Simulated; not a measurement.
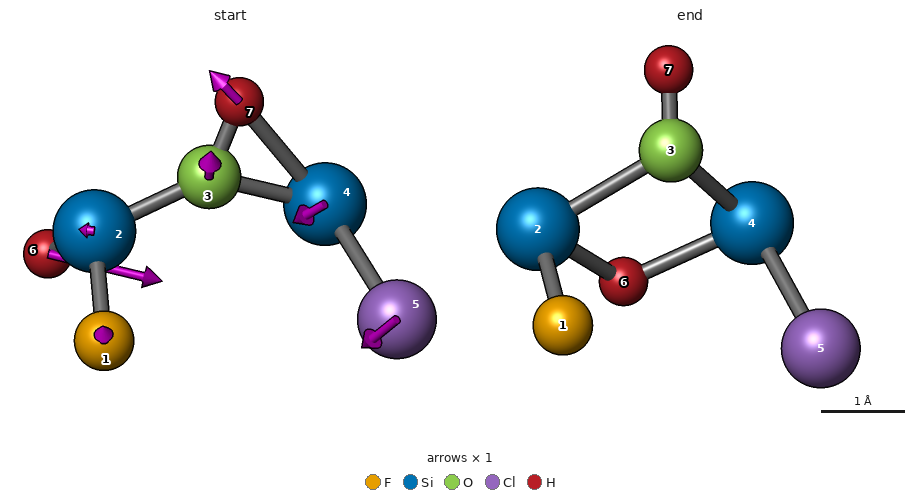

The structure of Si2H2OClF before (left) and after (right) a relaxation, at one scale. The purple arrows give the displacements, at their true length.

Style: ball-and-stick. Shown at a tilt.

The run was meant to prepare an end point of a later path (hydrogen shift) calculation, from a guessed geometry; whether the relaxed structure still is that end point isn't judged here.

All numbers below come from UKS PBE-D4/def2-SVP. Set-up: collinear spin; force threshold 0.02 eV/Å; at most 50 steps.

### Summarise the run.

The energy falls by 4.617 eV in 17 accepted moves (18 points after the start). The largest force component goes from 8.6 to 0.0055 eV/Å. The line search rejected the trial step at point 13 of the run, counted from 0. The largest move after the best rigid fit is that of H6, 1.44 Å. By element the largest moves are H 1.44 Å, Cl 0.73 Å, Si 0.58 Å, O 0.48 Å, F 0.30 Å. Among the contacts that change: Si4–H6 3.459 → 1.718 Å, Si4–H7 1.807 → 2.507 Å, Si2–O3 1.541 → 1.893 Å, O3–Si4 1.592 → 1.908 Å. New bonds form, among them: Si4–H6 (3.46 → 1.72 Å). Among the angles between lasting bonds that change: Si2–O3–Si4 137.6° → 95.7°, O3–Si2–H6 110.4° → 77.6°, Si4–O3–H7 85.5° → 117.0°. Cost: 49 s on 2 threads of Intel(R) Xeon(R) Platinum 8488C (Sapphire Rapids), on a shared host, peak memory 0.22 GiB.
